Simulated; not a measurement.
# TaPb: one candidate structure

Where does TaPb go from the start given, caesium chloride type (Pm-3m, No. 221)?

Computed with an electronic-structure code (DFT PBE, scalar-relativistic, plane waves, PAW, unless a step's input says otherwise).

## Step 1: The starting structure

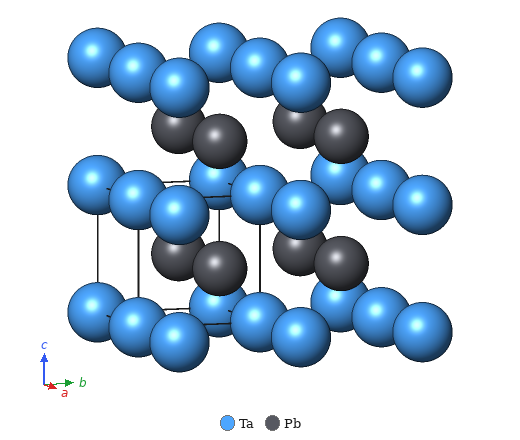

The starting structure, seen slightly off an axis (tantalum blue, lead dark grey). 2×2×2 cells are drawn. Atoms on the faces are drawn again on the opposite ones.

Coordinates:

```
CELL_PARAMETERS angstrom
3.65437 0.00000 0.00000
0.00000 3.65437 0.00000
0.00000 0.00000 3.65437
ATOMIC_POSITIONS crystal
Ta 0.00000 0.00000 0.00000
Pb 0.50000 0.50000 0.50000
```

This is candidate A: caesium chloride type (Pm-3m, No. 221).

## Step 2: Quick check of gap, pressure and forces (candidate A)

Input file input.yaml:

```yaml
crystal:
  lattice:
    - [3.6543741984, 0.0, 0.0]
    - [0.0, 3.6543741984, 0.0]
    - [0.0, 0.0, 3.6543741984]
  atoms:
    - { symbol: Ta, position: [0.0, 0.0, 0.0] }
    - { symbol: Pb, position: [0.5, 0.5, 0.5] }
basis:
  ecutwfc: 420
kpoints:
  mp_grid: { grid: [6, 6, 6] }
hamiltonian:
  xc: pbe
scf:
  occupations: { method: gaussian, width: 0.1 }
  lower_state_search: "off"
output:
  forces: true
  stress: true
  eigenvalues: true
```

The run is started by

```
dft run input.yaml --threads 1 --pin off --max-ram 2560MiB --backend cpu --events-out ev --progress --plain --runs-dir out
```

Standard output (excerpt; [...] marks lines left out):

```text
Warning: RAYON_NUM_THREADS=1 ignored (pool sized by the plan → 1); use --threads N
[...]
Pseudopotentials: kind: paw
Pseudopotential: Ta, paw, valence charge 13, recommended cutoff 420 eV (normal), Ta.paw
Pseudopotential: Pb, paw, valence charge 14, recommended cutoff 420 eV (normal), Pb.paw
Functional definition: PBE
[...]
Crystal: 2 atoms, lattice volume = 48.802 Å³
Basis set: ecut = 420 eV, 949 PW (Γ), exchange–correlation on 50×50×50 points (8 copies of the dense FFT grid, shifted against one another)
Bands: 18, of which v1, the nominal top of the filled ones, is band 14 counted from 1 (13 counted from 0)
Symmetry: 48 space group operations
Space group: Pm-3m (ITA 221), of the structure as read, at distance tolerance 3.7e-5 Å
[...]
SCF converged after 6 iterations
Free energy (F): -21836.869053 eV
[...]
E sigma→0 (E₀):  -21836.865218 eV
Entropy (-TS):   -0.007671 eV (-3.836 meV/atom)
Fermi energy:    13.972617 eV
[...]
--- Forces (eV/Å), atoms counted from 1 ---
  atom   1  Ta    -0.00000000    -0.00000000    -0.00000000
  atom   2  Pb     0.00000000    -0.00000000    -0.00000000
[...]
--- Stress (GPa, compression-positive) ---
      -12.464506       0.000000       0.000000
        0.000000     -12.464506       0.000000
        0.000000       0.000000     -12.464506
  P = ⅓ Tr σ = -12.4645 GPa (-124.645 kbar)
--- Band table (eV; the first three rows and the last of 20) ---
  k-point 0: bands = ["-54.7444", "-21.1447", "-21.1447", "-21.1447", "-2.8072", "-2.8072", "-2.6423", "-2.6423", "-2.6423", "2.8511", "12.4971", "12.4971", "15.4348", "15.4348", "15.4348", "15.8560", "15.8560", "15.8560"]
[...]
```

Wall time 1.2 s (1 thread of Intel Xeon 6975P-C (Granite Rapids), shared host); peak memory 0.32 GiB.

Read-out: pressure -12.5 GPa, largest force 0.00 eV/Å, gap on this mesh none (metal). Stress or forces are large, so a loose relaxation on a coarse mesh comes first.

## Step 3: A loose first relaxation (candidate A)

input.yaml: that of step 2 with these lines changed.

```diff
@@ -21 +21,6 @@
   eigenvalues: true
+relax:
+  adjacent_minimum: "off"
+  f_tol: 0.04
+  max_steps: 70
+  cell: { stress_tol: 0.4 }
```

The run is started by

```
dft run input.yaml --threads 1 --pin off --max-ram 2560MiB --backend cpu --events-out ev --progress --plain --runs-dir out
```

Standard output:

```text
Warning: RAYON_NUM_THREADS=1 ignored (pool sized by the plan → 1); use --threads N
Engine: dft, x86_64-unknown-linux-gnu
[... 4 set-up lines as earlier in the session ...]
  parameter kappa = 0.804
  parameter beta = 0.06672455060314922
  exchange = pbe_x(kappa = kappa, mu = beta*pi^2/3)
  correlation = pbe_c(beta = beta)
Crystal: 2 atoms, lattice volume = 48.802 Å³
Basis set: ecut = 420 eV, 949 PW (Γ), exchange–correlation on 50×50×50 points (8 copies of the dense FFT grid, shifted against one another)
Bands: 18, of which v1, the nominal top of the filled ones, is band 14 counted from 1 (13 counted from 0)
[... 2 set-up lines as earlier in the session ...]
k-points: 20 of 216
Non-local potential: Ta, projectors of the file, l = 0: 3, l = 1: 2, l = 2: 2, l = 3: 1
Non-local potential: Pb, projectors of the file, l = 0: 2, l = 1: 2, l = 2: 2, l = 3: 2
PAW form: soft (Blöchl's): semilocal exchange-correlation on the pseudo side does not see the compensation charge
PAW one-centre angular grid: Ta, 590 points (default); XC on 64 Gauss nodes
PAW one-centre angular grid: Pb, 590 points (default); XC on 64 Gauss nodes
Initial density: superposition of atomic densities (neutral atoms: chi_scale 0, normalization atom), corrected by the library's trained network
Initial wavefunctions: pseudopotential atomic-orbital guess
Functional: x = pbe(κ = 0.804, μ = 0.2195149727645171), c = pbe(β = 0.06672455060314922)
SCF iter   1: F=—  HF=-21836.870467 eV  |F-HF|=—  |Δ(HF+E_count)|=         —  Δρ=3.87e-3  dr2=9.24e-3  ethr=1.77e-3  ⟨swp⟩=5.8  Hψ=1853  notcnv=0
preconditioner: auto → Resta (q_TF=auto, 2.472 Å⁻¹)  ε∞=4.3  [insulator: Δε(μ)=0.297 eV  Ē_g=12.790 eV  σ=0.100 eV  W_gap=0.53  n_scr=18 (ndim 8)  ℏωp=23.2 eV  f_vac=0.000  D(μ)=1.56/eV (n_scr^D=6)  ε∞_Penn≈4.3]
SCF iter   2: F=—  HF=-21836.868784 eV  |F-HF|=—  |Δ(HF+E_count)|=   1.68e-3  Δρ=1.70e-3  dr2=7.44e-4  ethr=3.42e-5  ⟨swp⟩=1.4  Hψ=546  notcnv=0
SCF iter   3: F=—  HF=-21836.868965 eV  |F-HF|=—  |Δ(HF+E_count)|=   1.80e-4  Δρ=6.84e-4  dr2=1.07e-4  ethr=2.75e-6  ⟨swp⟩=1.9  Hψ=390  notcnv=0
SCF iter   4: F=—  HF=-21836.869024 eV  |F-HF|=—  |Δ(HF+E_count)|=   5.90e-5  Δρ=5.89e-5  dr2=1.36e-6  ethr=3.98e-7  ⟨swp⟩=2.0  Hψ=413  notcnv=0
SCF iter   5: F=—  HF=-21836.869053 eV  |F-HF|=—  |Δ(HF+E_count)|=   2.94e-5  Δρ=1.19e-5  dr2=5.33e-8  ethr=5.05e-9  ⟨swp⟩=2.0  Hψ=606  notcnv=0
SCF iter   6: F=-21836.869053 eV  HF=-21836.869053 eV  |F-HF|=8.51e-10  |Δ(HF+E_count)|=   1.13e-8  Δρ=2.09e-6  dr2=1.63e-9  ethr=1.98e-10  ⟨swp⟩=4.0  Hψ=1443  notcnv=0
SCF 1 converged in 6 iterations: F = -21836.869053 eV  dr2 = 1.63e-9
relax step   1: F+E_penalty+E_count = -21836.86905326 eV  Δ(F+E_penalty+E_count) = +0.000e0 eV  max|allowed force component| = 7.576e-29 eV/Å  Δτ_max = 0.0000 Å  P = -12.465 GPa  Ω = 48.802 Å³  (6 SCF iters, dr2 threshold 1.00e-7 eV, accepted)
Crystal: 2 atoms, lattice volume = 42.007 Å³
Basis set: ecut = 420 eV, 799 PW (Γ), exchange–correlation on 50×50×50 points (8 copies of the dense FFT grid, shifted against one another)
Initial density: handed on by an earlier stage of this run
Initial wavefunctions: those handed on with the density
iter 1 solved again at ethr=3.78e-4 eV; its pass at ethr=3.10e-3 eV (dr2=1.02e-1 eV) is discarded
SCF iter   1: F=—  HF=-21837.190343 eV  |F-HF|=—  |Δ(HF+E_count)|=         —  Δρ=9.98e-3  dr2=9.96e-2  ethr=3.78e-4  ⟨swp⟩=1.1  Hψ=2341  notcnv=0
preconditioner: auto → none  [insulator: Δε(μ)=0.109 eV  Ē_g=13.245 eV  σ=0.100 eV  W_gap=0.52  n_scr=6 (ndim 8)  ℏωp=25.0 eV  f_vac=0.000  D(μ)=1.13/eV (n_scr^D=6)  ε∞_Penn≈4.6]
SCF iter   2: F=—  HF=-21837.167112 eV  |F-HF|=—  |Δ(HF+E_count)|=   2.32e-2  Δρ=6.08e-3  dr2=2.55e-2  ethr=3.69e-4  ⟨swp⟩=2.9  Hψ=683  notcnv=0
SCF iter   3: F=—  HF=-21837.159753 eV  |F-HF|=—  |Δ(HF+E_count)|=   7.36e-3  Δρ=1.94e-3  dr2=6.38e-4  ethr=9.44e-5  ⟨swp⟩=2.4  Hψ=606  notcnv=0
SCF iter   4: F=—  HF=-21837.159911 eV  |F-HF|=—  |Δ(HF+E_count)|=   1.58e-4  Δρ=2.02e-4  dr2=1.37e-5  ethr=2.36e-6  ⟨swp⟩=3.0  Hψ=663  notcnv=0
SCF iter   5: F=—  HF=-21837.159909 eV  |F-HF|=—  |Δ(HF+E_count)|=   2.40e-6  Δρ=5.53e-5  dr2=1.05e-6  ethr=5.07e-8  ⟨swp⟩=2.0  Hψ=541  notcnv=0
SCF iter   6: F=-21837.159909 eV  HF=-21837.159909 eV  |F-HF|=1.84e-8  |Δ(HF+E_count)|=   1.44e-7  Δρ=7.64e-6  dr2=3.25e-8  ethr=7.41e-10  ⟨swp⟩=7.3  Hψ=1624  notcnv=0
SCF 2 converged in 6 iterations: F = -21837.159909 eV  dr2 = 3.25e-8
relax step   2: F+E_penalty+E_count = -21837.15990884 eV  Δ(F+E_penalty+E_count) = -2.909e-1 eV  max|allowed force component| = 6.377e-30 eV/Å  Δτ_max = 0.0000 Å  P = +0.949 GPa  Ω = 42.007 Å³  energy of the carried Pulay correction = +1.302e-3 eV  (6 SCF iters, dr2 threshold 2.00e-7 eV, accepted)
Crystal: 2 atoms, lattice volume = 42.425 Å³
iter 1 solved again at ethr=1.62e-6 eV; its pass at ethr=3.10e-3 eV (dr2=4.38e-4 eV) is discarded
SCF iter   1: F=—  HF=-21837.160847 eV  |F-HF|=—  |Δ(HF+E_count)|=         —  Δρ=7.59e-4  dr2=6.07e-4  ethr=1.62e-6  ⟨swp⟩=2.6  Hψ=2139  notcnv=0
preconditioner: auto → none  [insulator: Δε(μ)=0.106 eV  Ē_g=13.491 eV  σ=0.100 eV  W_gap=0.50  n_scr=6 (ndim 8)  ℏωp=24.8 eV  f_vac=0.000  D(μ)=1.17/eV (n_scr^D=6)  ε∞_Penn≈4.4]
SCF iter   2: F=—  HF=-21837.160670 eV  |F-HF|=—  |Δ(HF+E_count)|=   1.77e-4  Δρ=2.62e-4  dr2=3.31e-5  ethr=1.62e-6  ⟨swp⟩=2.4  Hψ=552  notcnv=0
SCF iter   3: F=—  HF=-21837.160662 eV  |F-HF|=—  |Δ(HF+E_count)|=   8.49e-6  Δρ=5.63e-5  dr2=1.07e-6  ethr=1.23e-7  ⟨swp⟩=2.0  Hψ=422  notcnv=0
iter 4 did not close the SCF: its close was put off for the readings that it lacked (scf_convergence_deferred on its scf_iter line)
SCF iter   4: F=-21837.160662 eV  HF=-21837.160662 eV  |F-HF|=3.22e-8  |Δ(HF+E_count)|=   5.90e-8  Δρ=1.12e-5  dr2=1.67e-8  ethr=3.95e-9  ⟨swp⟩=2.0  Hψ=442  notcnv=0
iter 5 did not close the SCF: its close was put off for the readings that it lacked (scf_convergence_deferred on its scf_iter line)
SCF iter   5: F=-21837.160662 eV  HF=-21837.160662 eV  |F-HF|=4.66e-10  |Δ(HF+E_count)|=   3.59e-8  Δρ=1.41e-6  dr2=5.14e-10  ethr=6.17e-11  ⟨swp⟩=2.0  Hψ=544  notcnv=0
SCF iter   6: F=-21837.160662 eV  HF=-21837.160662 eV  |F-HF|=3.64e-12  |Δ(HF+E_count)|=  6.22e-10  Δρ=1.42e-7  dr2=6.76e-12  ethr=1.90e-12  ⟨swp⟩=2.0  Hψ=1334  notcnv=0
SCF 3 converged in 6 iterations: F = -21837.160662 eV  dr2 = 6.76e-12
relax step   3: F+E_penalty+E_count = -21837.16066171 eV  Δ(F+E_penalty+E_count) = -7.529e-4 eV  max|allowed force component| = 6.360e-30 eV/Å  Δτ_max = 0.0000 Å  P = -0.294 GPa  Ω = 42.425 Å³  energy of the carried Pulay correction = +1.216e-3 eV  (6 SCF iters, dr2 threshold 2.00e-7 eV, accepted)
Basis set: ecut = 420 eV, 799 PW (Γ), exchange–correlation on 48×48×48 points (8 copies of the dense FFT grid, shifted against one another)
Initial wavefunctions: pseudopotential atomic-orbital guess (no wavefunctions were taken with the density)
iter 1 solved again at ethr=1.05e-8 eV; its pass at ethr=3.10e-3 eV (dr2=2.84e-6 eV) is discarded
SCF iter   1: F=—  HF=-21837.159870 eV  |F-HF|=—  |Δ(HF+E_count)|=         —  Δρ=1.67e-4  dr2=1.94e-6  ethr=1.05e-8  ⟨swp⟩=3.8  Hψ=2977  notcnv=0
preconditioner: auto → none  [insulator: Δε(μ)=0.108 eV  Ē_g=13.469 eV  σ=0.100 eV  W_gap=0.51  n_scr=6 (ndim 8)  ℏωp=24.8 eV  f_vac=0.000  D(μ)=1.17/eV (n_scr^D=6)  ε∞_Penn≈4.4]
SCF iter   2: F=—  HF=-21837.159890 eV  |F-HF|=—  |Δ(HF+E_count)|=   2.05e-5  Δρ=7.83e-5  dr2=3.58e-7  ethr=7.20e-9  ⟨swp⟩=2.0  Hψ=466  notcnv=0
SCF iter   3: F=—  HF=-21837.159891 eV  |F-HF|=—  |Δ(HF+E_count)|=   4.63e-7  Δρ=1.45e-5  dr2=1.72e-8  ethr=1.32e-9  ⟨swp⟩=2.5  Hψ=553  notcnv=0
iter 4 did not close the SCF: its close was put off for the readings that it lacked (scf_convergence_deferred on its scf_iter line)
SCF iter   4: F=-21837.159891 eV  HF=-21837.159891 eV  |F-HF|=5.38e-10  |Δ(HF+E_count)|=   1.91e-8  Δρ=2.08e-6  dr2=4.40e-10  ethr=6.37e-11  ⟨swp⟩=2.0  Hψ=541  notcnv=0
iter 5 did not close the SCF: its close was put off for the readings that it lacked (scf_convergence_deferred on its scf_iter line)
SCF iter   5: F=-21837.159891 eV  HF=-21837.159891 eV  |F-HF|=1.09e-11  |Δ(HF+E_count)|=  5.68e-10  Δρ=2.06e-7  dr2=5.08e-12  ethr=1.63e-12  ⟨swp⟩=2.6  Hψ=566  notcnv=0
SCF iter   6: F=-21837.159891 eV  HF=-21837.159891 eV  |F-HF|=3.64e-12  |Δ(HF+E_count)|=  1.09e-11  Δρ=1.97e-8  dr2=1.42e-13  ethr=1.00e-12  ⟨swp⟩=2.7  Hψ=1082  notcnv=0
SCF 4 converged in 6 iterations: F = -21837.159891 eV  dr2 = 1.42e-13
relax step   4: F+E_penalty+E_count = -21837.15989064 eV  Δ(F+E_penalty+E_count) = +7.711e-4 eV  max|allowed force component| = 1.259e-29 eV/Å  Δτ_max = 0.0000 Å  P = -0.316 GPa  Ω = 42.425 Å³  stress off target by 3.16e-1 GPa  SCF on the basis re-selected at this cell (its energy is not comparable with the rows above)  (6 SCF iters)
basis re-selected at this cell: Δ(F+E_penalty+E_count) = +7.711e-4 eV, ΔP = -0.023 GPa vs the last step (what re-selecting the basis moved, of the pressure what is left beyond the Pulay correction that the steps carried, after the strain that the cell walked since its last selection, with what the two solves' SCF thresholds leave and, on support functions, any second-order correction that the steps lacked; it is no measure of the basis error at this ecutwfc). The dense FFT grid was sized anew with the basis: this SCF ran on 24×24×24 points, the steps before it on 25×25×25, so part of this shift can come from that change (see relax.cell in the input reference). This SCF's stress stands 3.16e-1 GPa from its target on what of the cell is left free (relax.cell.stress_tol is 4.00e-1 GPa) and its largest allowed force component is 1.26e-29 eV/Å (relax.f_tol is 4.00e-2 eV/Å): within both
SCF converged after 6 iterations
Free energy (F): -21837.159891 eV
Harris-Foulkes:  -21837.159891 eV  (|F-HF|=3.64e-12)
Internal energy: -21837.154052 eV  (E = F + TS)
E sigma→0 (E₀):  -21837.156971 eV
Entropy (-TS):   -0.005838 eV (-2.919 meV/atom)
Fermi energy:    16.562196 eV
--- Per-component energies (eV) ---
  E_band       = -102.999398
  E_kinetic    = 658.898149
  E_local      = -1414.804800  (includes V_loc(G=0)·N_el)
  E_nonlocal   = 364.258733
  E_hartree    = 540.041891
  E_xc         = -438.179486
  E_vxc        = -335.693377  (∫ρ·V_xc dr)
  E_paw        = -18806.917263  (= ΣΔE_a)
  E_vpaw       = -455.742081  (= ΣTr[D̂ρ^β])
  E_aug_tail   = 0.000203  (compensation charges beyond the density's cutoff)
  E_ewald      = -2740.451478
  E_smearing   = -0.005838  (= −TS)
  E_closure    = 0.000000  (closes the sum)
  Σ components = -21837.159891   (vs F -21837.159891, Δ=0.00e0)
--- Forces (eV/Å), atoms counted from 1 ---
  atom   1  Ta     0.00000000     0.00000000     0.00000000
  atom   2  Pb     0.00000000    -0.00000000    -0.00000000
  max |Σ_I F_I| component: 2.53e-29 eV/Å
--- Stress (GPa, compression-positive) ---
       -0.316316       0.000000      -0.000000
        0.000000      -0.316316      -0.000000
       -0.000000      -0.000000      -0.316316
  P = ⅓ Tr σ = -0.3163 GPa (-3.163 kbar)
--- Band table (eV; the first three rows and the last of 20) ---
  k-point 0: bands = ["-51.8520", "-18.2924", "-18.2924", "-18.2924", "-0.4910", "-0.4910", "-0.2240", "-0.2240", "-0.2240", "4.4628", "14.7682", "14.7682", "18.3513", "18.3513", "18.3513", "18.6914", "18.6914", "18.6914"]
  k-point 1: bands = ["-51.8512", "-18.3229", "-18.2904", "-18.2904", "-0.4820", "-0.4198", "-0.2408", "-0.2408", "-0.2184", "4.8676", "14.0839", "14.8033", "16.8952", "16.8952", "17.3433", "18.3171", "20.5661", "20.5661"]
  k-point 2: bands = ["-51.8495", "-18.3832", "-18.2863", "-18.2863", "-0.4639", "-0.2782", "-0.2742", "-0.2742", "-0.2073", "6.0006", "11.5868", "14.8773", "15.8427", "15.8427", "18.2161", "18.2489", "22.9478", "22.9478"]
  k-point 19: bands = ["-51.8422", "-18.3862", "-18.3862", "-18.3862", "-0.3893", "-0.3893", "-0.3893", "-0.0158", "-0.0158", "10.3845", "12.1886", "12.1886", "12.1886", "19.7015", "19.7015", "19.7772", "19.7772", "19.7772"]
--- Relaxed structure (3 steps of the walk, 3 accepted, 1 SCFs on fresh bases) ---
  F+E_penalty+E_count = -21837.15989064 eV   max|allowed force component| = 1.259e-29 eV/Å   (the final SCF, on the basis selected at the relaxed cell)
  cell:  # Å, volume = 42.4249 Å³
    - [3.487708622828777, 2.407412430484045e-34, -1.4765462906968807e-33]
    - [2.407412430484045e-34, 3.487708622828777, 0.0]
    - [-1.4123486258839727e-33, 0.0, 3.487708622828777]
  atoms:
    - { symbol: Ta, position: [-6.917143441734762e-35, 4.94081674408941e-36, 9.985881447071343e-49] }
    - { symbol: Pb, position: [0.5, 0.5, 0.5] }
```

It took 5.4 s on 1 thread of Intel Xeon 6975P-C (Granite Rapids), shared host; peak memory 0.34 GiB.

The steps of the relaxation:

| step | E - E(step 1) (eV/cell) | largest force component (eV/Å) | pressure (GPa) | volume (Å³) |
| --- | --- | --- | --- | --- |
| 1 | 0.0000 | 0.0000 | -12.46 | 48.80 |
| 2 | -0.2909 | 0.0000 | 0.95 | 42.01 |
| 3 | -0.2916 | 0.0000 | -0.29 | 42.42 |
| 4 | -0.2908 | 0.0000 | -0.32 | 42.42 |

Step 1 is the start. Step 4 repeats the geometry before it on a plane-wave basis chosen anew for that cell, so its energy need not be comparable with the rows above.

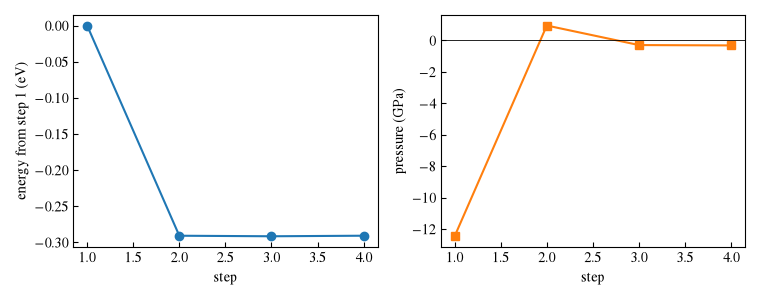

Energy and pressure along the relaxation.

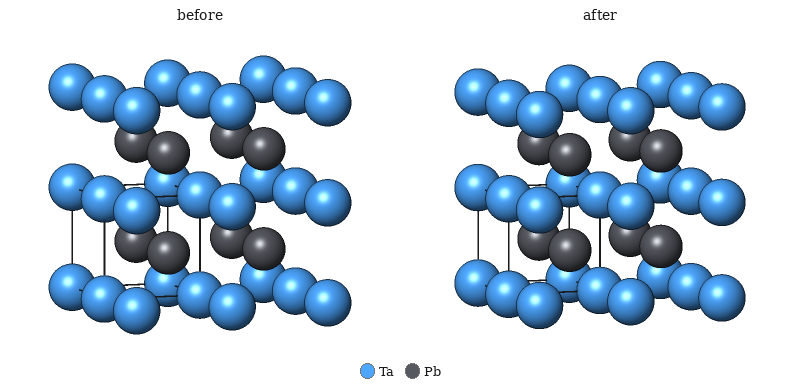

Before and after, at one scale.

|  | before | after | change |
| --- | --- | --- | --- |
| a (Å) | 3.654 | 3.488 | -4.6 % |
| b (Å) | 3.654 | 3.488 | -4.6 % |
| c (Å) | 3.654 | 3.488 | -4.6 % |
| volume (Å³/atom) | 24.40 | 21.21 | -13.1 % |
| shortest distance (Å) | 3.165 | 3.020 | -4.6 % |
| space group (0.01 Å) | Pm-3m | Pm-3m | same |

Forces and stress were held to the start's 48 operations: a distortion of lower symmetry was not tested.

## Step 4: The relaxation (candidate A)

Input file input.yaml:

```yaml
crystal:
  lattice:
    - [3.4877086228, 0.0, 0.0]
    - [0.0, 3.4877086228, 0.0]
    - [0.0, 0.0, 3.4877086228]
  atoms:
    - { symbol: Ta, position: [0.0, 0.0, 0.0] }
    - { symbol: Pb, position: [0.5, 0.5, 0.5] }
basis:
  ecutwfc: 420
kpoints:
  mp_grid: { grid: [16, 16, 16] }
hamiltonian:
  xc: pbe
scf:
  occupations: { method: gaussian, width: 0.1 }
output:
  forces: true
  stress: true
  eigenvalues: true
relax:
  adjacent_minimum: "off"
  f_tol: 0.01
  max_steps: 80
  cell: { stress_tol: 0.05 }
```

The run is started by

```
dft run input.yaml --threads 1 --pin off --max-ram 2560MiB --backend cpu --events-out ev --progress --plain --runs-dir out
```

Standard output (excerpt; [...] marks lines left out):

```text
Warning: RAYON_NUM_THREADS=1 ignored (pool sized by the plan → 1); use --threads N
[...]
[... 4 set-up lines as earlier in the session ...]
[...]
Crystal: 2 atoms, lattice volume = 42.425 Å³
[...]
--- Relaxed structure (3 steps of the walk, 2 accepted, 1 SCFs on fresh bases) ---
  F+E_penalty+E_count = -21837.10499384 eV   max|allowed force component| = 9.105e-30 eV/Å   (the final SCF, on the basis selected at the relaxed cell)
  cell:  # Å, volume = 42.4673 Å³
    - [3.488871992239334, 0.0, 0.0]
    - [0.0, 3.488871992239334, 0.0]
    - [0.0, 0.0, 3.488871992239334]
  atoms:
    - { symbol: Ta, position: [-6.194138806143733e-46, -2.678546510764858e-46, 0.0] }
    - { symbol: Pb, position: [0.5, 0.5, 0.5] }
```

Wall time 18 s (1 thread of Intel Xeon 6975P-C (Granite Rapids), shared host); peak memory 0.44 GiB.

The steps of the relaxation:

```
step  energy from step 1 (eV/cell)  largest force component (eV/Å)  pressure (GPa)  volume (Å³)
   1                        0.0000                          0.0000            0.12        42.42
   2                        0.0001                          0.0000           -0.20        42.54
   3                        0.0000                          0.0000            0.00        42.47
   4                        0.0000                          0.0000            0.00        42.47
```

Step 1 is the start. Step 4 repeats the geometry before it on a plane-wave basis chosen anew for that cell, so its energy need not be comparable with the rows above. Step 2 was tried and not accepted.

|  | before | after | change |
| --- | --- | --- | --- |
| a (Å) | 3.488 | 3.489 | 0.0 % |
| b (Å) | 3.488 | 3.489 | 0.0 % |
| c (Å) | 3.488 | 3.489 | 0.0 % |
| volume (Å³/atom) | 21.21 | 21.23 | +0.1 % |
| shortest distance (Å) | 3.020 | 3.021 | 0.0 % |
| space group (0.01 Å) | Pm-3m | Pm-3m | same |

Forces and stress were held to the start's 48 operations: a distortion of lower symmetry was not tested.

## Step 5: Changing settings: ecutrho_ratio 4, mp_grid.grid [24, 24, 24], occupations.method cold, occupations.width 0.05

Input file input.yaml:

```yaml
crystal:
  lattice:
    - [3.4888719922, 0.0, 0.0]
    - [0.0, 3.4888719922, 0.0]
    - [0.0, 0.0, 3.4888719922]
  atoms:
    - { symbol: Ta, position: [0.0, 0.0, 0.0] }
    - { symbol: Pb, position: [0.5, 0.5, 0.5] }
basis:
  ecutwfc: 420
  ecutrho_ratio: 4
kpoints:
  mp_grid: { grid: [24, 24, 24] }
hamiltonian:
  xc: pbe
scf:
  occupations: { method: cold, width: 0.05 }
output:
  forces: true
  eigenvalues: true
  stress: true
```

The run is started by

```
dft run input.yaml --threads 1 --pin off --max-ram 2560MiB --backend cpu --events-out ev --progress --plain --runs-dir out
```

Standard output (excerpt; [...] marks lines left out):

```text
Warning: RAYON_NUM_THREADS=1 ignored (pool sized by the plan → 1); use --threads N
[...]
[... 4 set-up lines as earlier in the session ...]
[...]
Crystal: 2 atoms, lattice volume = 42.467 Å³
[...]
  atom   2  Pb     0.00000000     0.00000000    -0.00000000
[...]
--- Stress (GPa, compression-positive) ---
       -0.044377       0.000000       0.000000
       -0.000000      -0.044377      -0.000000
        0.000000       0.000000      -0.044377
  P = ⅓ Tr σ = -0.0444 GPa (-0.444 kbar)
--- Band table (eV; the first three rows and the last of 455) ---
  k-point 0: bands = ["-51.8767", "-18.3169", "-18.3169", "-18.3169", "-0.4982", "-0.4982", "-0.2316", "-0.2316", "-0.2316", "4.4536", "14.7480", "14.7480", "18.3265", "18.3265", "18.3265", "18.6723", "18.6723", "18.6723"]
[...]
```

It took 14 s on 1 thread of Intel Xeon 6975P-C (Granite Rapids), shared host; peak memory 0.57 GiB.

```tsv
run	ending	energy change	pressure (GPa)	gap (eV)	force (eV/Å)	cycles	time
step 4	converged	0	0.0	0.00	0.00	-	18 s
variant	converged	+1.2 meV/atom (σ→0)	0.0	0.00	0.00	6	14 s
```

Changing the k-point mesh and smearing moves the energy by +1.2 meV/atom (σ→0 values). More than one kind of setting changed, and this run alone doesn't tell their shares apart.

(Continued in part 2 of 2.)
